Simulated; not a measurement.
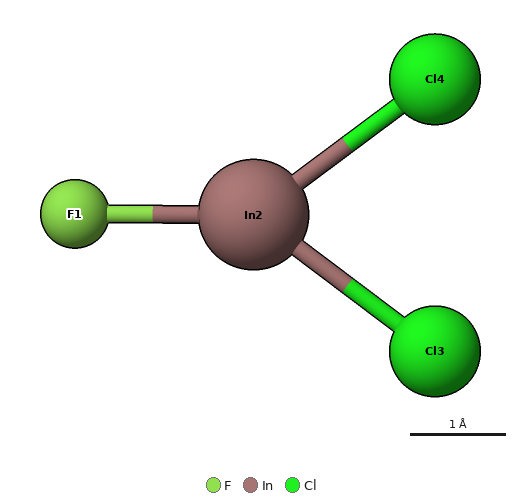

The input geometry (ball-and-stick view, seen at a tilt; atoms are numbered from 1 in the order of the input). Sticks mark near contacts.

**Single-point calculation, with input and output: InCl2F (charge +1)**

System: InCl2F, charge +1, multiplicity 2.
Method: BLYP/def2-SVP, UKS, core potentials def2-SVP.

The geometry was optimised with r2SCAN/def2-SVP.

### Input file
```yaml
crystal:
  periodic: [false, false, false]
  atoms:
    - symbol: F
      position_ang: [0.276410, 1.203370, 2.032162]
    - symbol: In
      position_ang: [0.067716, 0.234800, 0.412717]
    - symbol: Cl
      position_ang: [0.773406, -1.741252, -0.757542]
    - symbol: Cl
      position_ang: [-1.062032, 0.242782, -1.707637]
basis:
  gaussian:
    orbitals: def2-SVP
total_charge: 1
magnetization:
  spin_polarized: true
  initial_magnetization: 1
hamiltonian:
  xc: {name: BLYP}
```

Run on 1 thread of Arm Neoverse V2, 24 GiB of memory available, shared host.

Command:
```bash
dft run run.yaml --threads 1 --pin off --max-ram 3480MiB --events-out events.jsonl --progress --plain --runs-dir runs
```

### Log
```
Functional definition: BLYP
  name "BLYP"
  parameter beta = 0.0042
  parameter a = 0.04918
  parameter b = 0.132
  parameter c = 0.2533
  parameter d = 0.349
  exchange = b88_x(beta = beta)
  correlation = lyp_c(a = a, b = b, c = c, d = d)
854 factors; their error is unknown
mean field evaluation 1: about -32906.2258 eV, gradient 5.4e1 eV
mean field evaluation 2: about -32649.7627 eV, gradient 1.6e2 eV
mean field evaluation 4: about -32914.9481 eV, gradient 1.8e1 eV
mean field evaluation 8: about -32916.9268 eV, gradient 3.6e-1 eV
mean field evaluation 16: about -32916.8858 eV, gradient 6.2e-4 eV
mean field evaluation 32: about -32915.3728 eV, gradient 1.5e-1 eV
mean field evaluation 64: about -32915.5084 eV, gradient 9.9e-1 eV
mean field -32916.88582506 eV, -1209.6732422045 hartree, gradient 2.9e-5 eV, S^2 0.751911; 10 other end points of the search recorded, 0 dependent functions left out
reference -32916.88614159 eV, -1209.6732538367 hartree; 32, 31 occupied and 44, 45 virtual orbitals, 854 factors
Total energy: -32916.88614159 eV, -1209.6732538367 hartree
```

### Key numbers

- outcome: converged
- total energy: −1209.673254 hartree
- basis functions: 76
- ⟨S²⟩: 0.752
- SCF solution under orbital rotations: stable
- wall time: 14 s
- peak memory: 0.16 GiB
